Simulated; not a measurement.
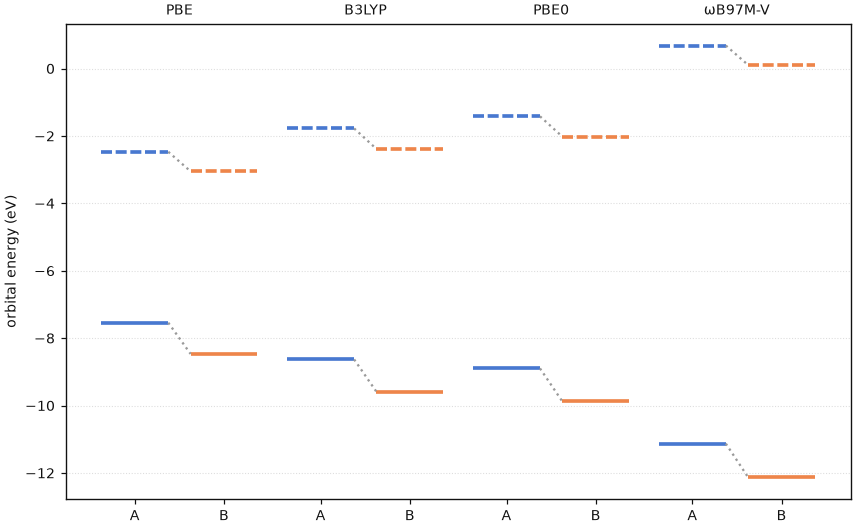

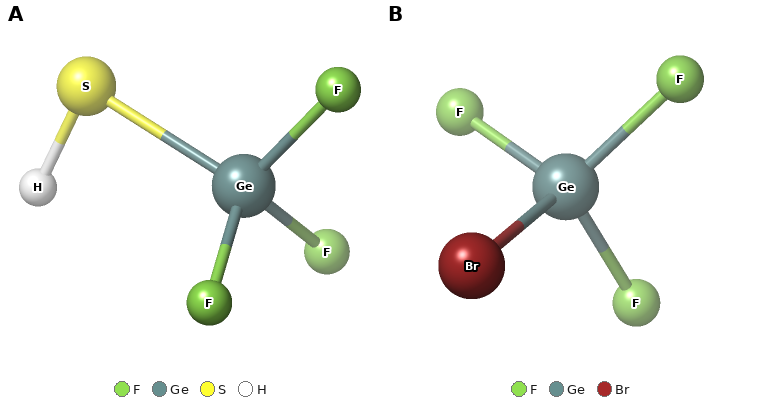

One change: A, GeHSF₃ (SMILES [F][Ge]([F])([F])[SH]), becomes B, GeBrF₃ (SMILES [F][Ge]([F])([F])[Br]). SH on Ge is replaced by Br. HOMO (solid) and LUMO (dashed) computed in def2-TZVPP at PBE0-D4/def2-TZVP geometries, both minima by their frequencies, gas phase. Empty levels above zero depend strongly on the basis.

**What does the change do to HOMO and LUMO?**

PBE: the HOMO falls by 0.93 eV, the LUMO falls by 0.58 eV, and the separation goes from 5.07 to 5.42 eV. B3LYP: the HOMO falls by 0.96 eV, the LUMO falls by 0.61 eV, and the separation goes from 6.85 to 7.21 eV. PBE0: the HOMO falls by 0.98 eV, the LUMO falls by 0.60 eV, and the separation goes from 7.48 to 7.86 eV. ωB97M-V: the HOMO falls by 1.00 eV, the LUMO falls by 0.58 eV, and the separation goes from 11.81 to 12.24 eV.

**Do the functionals agree on the effect?**

They agree on the direction for both levels; the HOMO shift lies between −1.00 and −0.93 eV and the LUMO shift between −0.61 and −0.58 eV, while the separations themselves differ by up to 6.8 eV between functionals.
